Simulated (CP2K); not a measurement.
**AM1 run of P4 (SMILES P12P3P1P23)**

Aim: the vertical ionisation energy of P4 at AM1, from 2 runs. 

The calculation is run with CP2K 2026.2.

10 further runs of the same task are left out: 6 that didn't finish, 4 set aside as unsound or not needed.

## 1. The molecule

P4: 4 atoms, total charge 0, spin state singlet. SMILES: `P12P3P1P23`. The shape is that of a PBE0-D4/def2-TZVP optimisation.

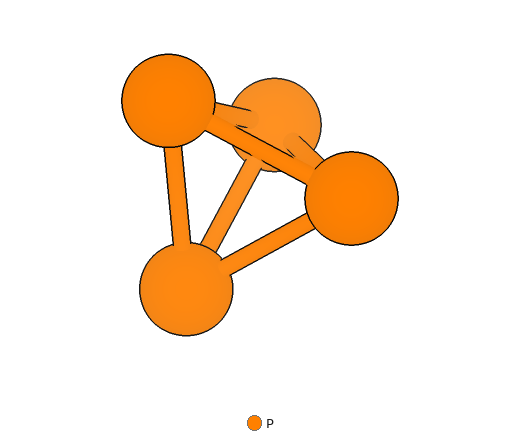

The structure, seen from a chosen angle (phosphorus orange).

## 2. The energy at AM1

The input, run.inp:

```
&global
 project_name run
 run_type ENERGY
 print_level MEDIUM
&end

&force_eval
 method Quickstep
 &dft
  &qs
   method AM1
   eps_default 1.0E-10
   &se
    &coulomb
     cutoff [angstrom] 50
     rc_range [angstrom] 0
    &end
    &exchange
     cutoff [angstrom] 50
     rc_range [angstrom] 0
    &end
   &end
  &end
  &poisson
   periodic NONE
   poisson_solver ANALYTIC
  &end
  &scf
   scf_guess ATOMIC
   eps_scf 1.0E-07
   max_scf 30
   &ot
    minimizer DIIS
    preconditioner FULL_ALL
   &end
   &outer_scf
    eps_scf 1.0E-07
    max_scf 10
   &end
  &end
  &print
   &moments
    periodic F
    reference COM
    max_moment 1
   &end
   &mo_cubes
    nlumo 3
    nhomo -1
    write_cube F
   &end
   &hirshfeld OFF
   &end
  &end
 &end
 &subsys
  &cell
   abc 14 14.2 13.9
   periodic NONE
  &end
  &coord
   P     -0.724800    -0.100000     1.119400
   P      1.294900     0.109800     0.315700
   P     -0.185000    -1.091700    -0.749800
   P     -0.385100     1.081900    -0.685200
  &end
  &topology
   &center_coordinates
   &end
  &end
 &end
&end
```

Launch:

```sh
OMP_NUM_THREADS=1 cp2k.psmp -i run.inp > run.out 2>&1
```

Log:

```text
CP2K| version string:                                       CP2K version 2026.2
[...]
 GLOBAL| Method name                                                        CP2K
[...]
 GLOBAL| Run type                                                         ENERGY
[...]
                             - Atoms:                                          4
[...]
                             - Spherical basis functions:                     16
[...]
 Number of electrons:                                                         20
[...]
     1 OT DIIS     0.15E+00    0.0     0.35367961       -16.4636886978 -1.65E+01
[...]
    10 OT DIIS     0.15E+00    0.0     0.00000008       -18.6656501025 -3.23E-13
  *** SCF run converged in    10 steps ***
  Core-core repulsion energy [eV]:                            867.80796526107520
  Core Hamiltonian energy [eV]:                              -769.48705488509677
  Two-electron integral energy [eV]:                        -1212.47816049333483
  Electronic energy [eV]:                                   -1375.72613513176429
  Total energy [eV]:                                         -507.91816987068893
  Atomic reference energy [eV]:                               510.85544239093178
  Heat of formation [kcal/mol]:                                67.73511881502277
[...]
 SE_DIPOLE| Moment [Debye]         -0.00003366      -0.00001755      -0.00001535
 SE_DIPOLE| Derivative [a.u.]       0.00000000       0.00000000       0.00000000
 *** WARNING in qs_scf_post_se.F:140 :: Printing of MO cube files not ***
 *** implemented for Semi-Empirical method.                           ***
 ENERGY| Total FORCE_EVAL ( QS ) energy [hartree]            -18.665650102477660
[...]
```

Wall time 0.44 s (1 thread of Arm Neoverse V2, shared host).

## 3. The doublet cation

The input, molecule.inp:

```
&GLOBAL
  PROJECT_NAME molecule
  RUN_TYPE ENERGY
  PRINT_LEVEL MEDIUM
&END
&FORCE_EVAL
  METHOD QS
  &DFT
    CHARGE 1
    MULTIPLICITY 2
    UNRESTRICTED_KOHN_SHAM T
    &QS
      METHOD AM1
      EPS_DEFAULT 1.0E-10
      &SE
        &COULOMB
          CUTOFF [angstrom] 50
          RC_RANGE [angstrom] 0
        &END
        &EXCHANGE
          CUTOFF [angstrom] 50
          RC_RANGE [angstrom] 0
        &END
      &END
    &END
    &POISSON
      PERIODIC NONE
      POISSON_SOLVER ANALYTIC
    &END
    &SCF
      SCF_GUESS ATOMIC
      EPS_SCF 1.0E-07
      MAX_SCF 30
      &OT ON
        MINIMIZER DIIS
        PRECONDITIONER FULL_ALL
      &END
      &OUTER_SCF
        EPS_SCF 1.0E-07
        MAX_SCF 10
      &END
    &END
    &PRINT
      &MOMENTS
        PERIODIC F
        REFERENCE COM
        MAX_MOMENT 1
      &END
      &MO_CUBES
        NLUMO 3
        NHOMO -1
        WRITE_CUBE F
      &END
      &HIRSHFELD OFF
      &END
    &END
  &END
  &SUBSYS
    &CELL
      ABC [angstrom] 14 14.2 13.9
      PERIODIC NONE
    &END
    &COORD
      P     -0.724800    -0.100000     1.119400
      P      1.294900     0.109800     0.315700
      P     -0.185000    -1.091700    -0.749800
      P     -0.385100     1.081900    -0.685200
    &END
    &TOPOLOGY
      &CENTER_COORDINATES
      &END
    &END
  &END
&END
```

Launch:

```sh
OMP_NUM_THREADS=1 cp2k.psmp -i molecule.inp -o molecule.out
```

Log:

```text
CP2K| version string:                                       CP2K version 2026.2
[...]
 GLOBAL| Method name                                                        CP2K
[...]
 GLOBAL| Run type                                                         ENERGY
[...]
                             - Atoms:                                          4
[...]
                             - Spherical basis functions:                     16
[...]
 Number of electrons:                                                         10
[...]
     1 OT DIIS     0.15E+00    0.0     0.18627212       -16.1320824337 -1.61E+01
[...]
    30 OT DIIS     0.15E+00    0.0     0.00000009       -18.2577740156 -9.97E-12
  *** SCF run converged in    30 steps ***
  Core-core repulsion energy [eV]:                            867.80796526107520
  Core Hamiltonian energy [eV]:                              -734.64418152700273
  Two-electron integral energy [eV]:                        -1259.96616167974457
  Electronic energy [eV]:                                   -1364.62726236687513
  Total energy [eV]:                                         -496.81929710579982
  Atomic reference energy [eV]:                               510.85544239093178
  Heat of formation [kcal/mol]:                               323.68122536847159
[...]
 SE_DIPOLE| Moment [Debye]         -0.00027974      -0.00014850      -0.00008241
 SE_DIPOLE| Derivative [a.u.]       0.00000000       0.00000000       0.00000000
 *** WARNING in qs_scf_post_se.F:140 :: Printing of MO cube files not ***
 *** implemented for Semi-Empirical method.                           ***
 ENERGY| Total FORCE_EVAL ( QS ) energy [hartree]            -18.257774015638550
[...]
```

It took 1.2 s on 1 thread of Arm Neoverse V2, shared host.

## 4. What came out

At AM1:

| quantity | value |
| --- | --- |
| singlet P4: total energy | -18.66565 Eh |
| singlet P4: dipole moment | 0.00 D |
| singlet P4: heat of formation | 67.7 kcal/mol |
| doublet cation: total energy | -18.25777 Eh |
| doublet cation: heat of formation | 323.7 kcal/mol |
| vertical ionisation energy (to the doublet cation) | 11.099 eV |

**Reading.** The vertical ionisation energy comes to 11.10 eV (1071 kJ/mol).
